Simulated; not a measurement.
**HF/3-21G run of C6H4F2 (SMILES Fc1ccccc1F)**

Aim: the vertical ionisation energy of C6H4F2 at HF/3-21G, from 2 runs. 

The results are computed with an electronic-structure code.

44 further runs of the same task are left out: 44 set aside as unsound or not needed. Runs told in other sessions of the task aren't counted.

### Step 1. The molecule

C6H4F2: 12 atoms, total charge 0, spin state singlet. SMILES: `Fc1ccccc1F`. The coordinates come from a PBE0-D4/def2-TZVP relaxation.

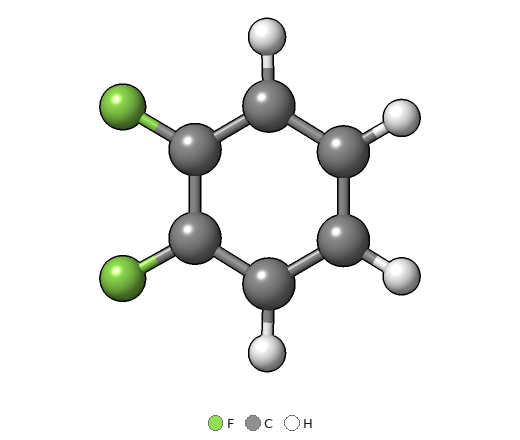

The structure, seen from a chosen angle (fluorine green, carbon grey, hydrogen white).

### Step 2. The energy at HF/3-21G

run.yaml

```yaml
crystal:
  periodic: [false, false, false]
  atoms:
    - {symbol: F, position_ang: [0.529800, -1.275780, 2.289700]}
    - {symbol: C, position_ang: [0.281210, -0.624590, 1.154620]}
    - {symbol: C, position_ang: [0.959140, 0.538320, 0.853380]}
    - {symbol: C, position_ang: [0.682690, 1.198640, -0.335280]}
    - {symbol: C, position_ang: [-0.266080, 0.692850, -1.210110]}
    - {symbol: C, position_ang: [-0.945740, -0.477280, -0.903200]}
    - {symbol: C, position_ang: [-0.667800, -1.130620, 0.279420]}
    - {symbol: F, position_ang: [-1.307580, -2.255390, 0.595380]}
    - {symbol: H, position_ang: [1.695040, 0.909930, 1.555870]}
    - {symbol: H, position_ang: [1.213360, 2.111870, -0.574460]}
    - {symbol: H, position_ang: [-0.482110, 1.207920, -2.137930]}
    - {symbol: H, position_ang: [-1.691930, -0.895860, -1.567390]}
basis:
  gaussian:
    orbitals: 3-21G.json
hamiltonian:
  xc: hf
accuracy: high
output:
  orbitals: {seedname: orbitals}
```

The basis set 3-21G is read from a file made from the Basis Set Exchange's data (not shown).

The run is started by

```sh
$ dft run run.yaml --threads 1 --pin off --max-ram 3480MiB --events-out events.jsonl --progress --plain --runs-dir runs
```

Output:

```text
Warning: RAYON_NUM_THREADS=1 ignored (pool sized by the plan → 1); use --threads N
Functional definition: HF
  name "HF"
  exchange = exact_x
  correlation = 0
1914 factors; integrals over basis functions are off by at most 2.1e-8 eV
mean field evaluation 1: about -11589.7604 eV, gradient 3.4e1 eV
mean field evaluation 2: about -11590.4462 eV, gradient 3.4e1 eV
mean field evaluation 4: about -11593.5393 eV, gradient 4.1e0 eV
mean field evaluation 8: about -11593.6011 eV, gradient 2.6e-1 eV
mean field evaluation 16: about -11593.6015 eV, gradient 1.9e-8 eV
mean field -11593.60149072 eV, -426.0569963587 hartree, gradient 2.9e-8 eV, S^2 0.000000; 0 other end points of the search recorded, 0 dependent functions left out
reference -11593.60149072 eV, -426.0569963587 hartree; 29, 29 occupied and 51, 51 virtual orbitals, 1914 factors
Total energy: -11593.60149072 eV, -426.0569963587 hartree
```

It took 1.4 s on 1 thread of Intel Xeon 6975P-C (Granite Rapids), shared host; peak memory 0.25 GiB.

### Step 3. The doublet cation

molecule.yaml

```yaml
crystal:
  periodic: [false, false, false]
  atoms:
    - {symbol: F, position_ang: [0.529800, -1.275780, 2.289700]}
    - {symbol: C, position_ang: [0.281210, -0.624590, 1.154620]}
    - {symbol: C, position_ang: [0.959140, 0.538320, 0.853380]}
    - {symbol: C, position_ang: [0.682690, 1.198640, -0.335280]}
    - {symbol: C, position_ang: [-0.266080, 0.692850, -1.210110]}
    - {symbol: C, position_ang: [-0.945740, -0.477280, -0.903200]}
    - {symbol: C, position_ang: [-0.667800, -1.130620, 0.279420]}
    - {symbol: F, position_ang: [-1.307580, -2.255390, 0.595380]}
    - {symbol: H, position_ang: [1.695040, 0.909930, 1.555870]}
    - {symbol: H, position_ang: [1.213360, 2.111870, -0.574460]}
    - {symbol: H, position_ang: [-0.482110, 1.207920, -2.137930]}
    - {symbol: H, position_ang: [-1.691930, -0.895860, -1.567390]}
basis:
  gaussian:
    orbitals: 3-21G.json
magnetization:
  spin_polarized: true
  initial_magnetization: 1
output:
  orbitals: {seedname: orbitals}
hamiltonian:
  xc: hf
accuracy: high
total_charge: 1
```

The basis set 3-21G is read from a file made from the Basis Set Exchange's data (not shown).

The run is started by

```sh
$ dft run molecule.yaml --threads 1 --pin off --max-ram 3480MiB --events-out events.jsonl --progress --plain --runs-dir runs
```

Output:

```text
Warning: RAYON_NUM_THREADS=1 ignored (pool sized by the plan → 1); use --threads N
Functional definition: HF
  name "HF"
  exchange = exact_x
  correlation = 0
1912 factors; integrals over basis functions are off by at most 2.1e-8 eV
mean field evaluation 1: about -11581.0131 eV, gradient 2.8e1 eV
mean field evaluation 2: about -11580.9979 eV, gradient 2.8e1 eV
mean field evaluation 4: about -11584.8585 eV, gradient 3.4e0 eV
mean field evaluation 8: about -11585.0202 eV, gradient 4.0e-1 eV
mean field evaluation 16: about -11584.1883 eV, gradient 6.4e0 eV
mean field evaluation 32: about -11584.7818 eV, gradient 5.6e-1 eV
mean field evaluation 64: about -11584.2740 eV, gradient 3.5e0 eV
mean field evaluation 96: about -11584.7759 eV, gradient 1.1e0 eV
mean field evaluation 128: about -11584.8449 eV, gradient 3.0e0 eV
mean field -11585.02598359 eV, -425.7418522841 hartree, gradient 4.8e-8 eV, S^2 0.856713; 2 other end points of the search recorded, 0 dependent functions left out
reference -11585.02598359 eV, -425.7418522841 hartree; 29, 28 occupied and 51, 52 virtual orbitals, 1912 factors
Total energy: -11585.02598359 eV, -425.7418522841 hartree
```

Run time: 6.9 s. Hardware: 1 thread of Intel Xeon 6975P-C (Granite Rapids), shared host; peak memory 0.32 GiB.

### Step 4. Results

Level: HF/3-21G.

```
                                          quantity          value
                      singlet C6H4F2: total energy  -426.05700 Eh
                       singlet C6H4F2: HOMO energy       -9.56 eV
                       singlet C6H4F2: LUMO energy        3.38 eV
                     singlet C6H4F2: HOMO–LUMO gap       12.94 eV
                      doublet cation: total energy  -425.74185 Eh
doublet cation: HOMO energy (highest over α and β)      -15.92 eV
 doublet cation: LUMO energy (lowest over α and β)       -7.59 eV
                              doublet cation: ⟨S²⟩          0.857
vertical ionisation energy (to the doublet cation)       8.576 eV
```

Removing an electron at fixed nuclei costs 8.58 eV (827 kJ/mol). The negative HOMO energy of the first species, 9.56 eV, lies 0.99 eV above that difference. ⟨S²⟩ (doublet cation) is 0.86 where a pure doublet has 0.75: the reference is spin-contaminated.
